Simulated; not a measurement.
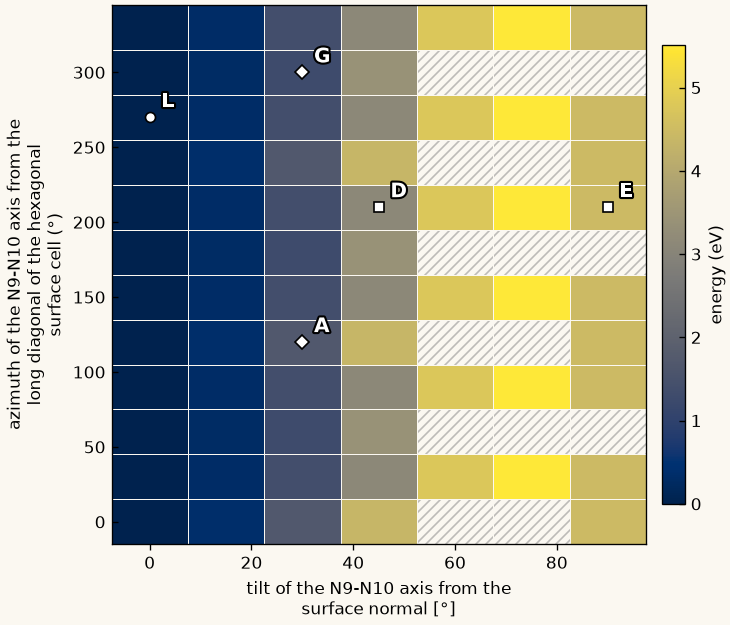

N₂ on a two-dimensional sheet of Ge of the honeycomb type (8 atoms of substrate and one adsorbate in a 2 × 2 cell). N2 stands on one site of a rigid substrate at a fixed height and bond length while its axis is turned; it sits over a hollow site, heights counted from the top plane; the height is held at -0.91 Å. First axis: tilt of the N9-N10 axis from the surface normal. Second axis: azimuth of the N9-N10 axis from the long diagonal of the hexagonal surface cell. The scan uses a 7 × 12 grid; 14 points were computed and 55 follow by symmetry. At 15 points there is no value (left out of the scan, as a rule where atoms come close). Points are written as (first, second). Energies are in eV, from the lowest grid point. Computed with DFT PBE+D3(BJ), scalar-relativistic, plane waves, PAW. Settings: cutoff 420 eV, k-mesh 6×6×1, gaussian smearing 0.1 eV, no spin polarisation.

In the figure: one coloured cell a grid point, hatched blanks where no value was computed, lettered points.

**Rank the lettered points by energy, lowest first.**

L (0.00 eV), G (1.28 eV), A (1.69 eV), D (3.10 eV), E (4.47 eV).

PAW datasets: the set soft_1.

Run time: the run behind this (10 atoms in its input) took 24 min on 2 threads of Arm Neoverse N1. The command was `dft run input.yaml --threads 2 --pin off --max-ram 6144MiB --backend cpu --events-out ev --progress --plain --runs-dir out`. The host was shared, and the program was a development build.
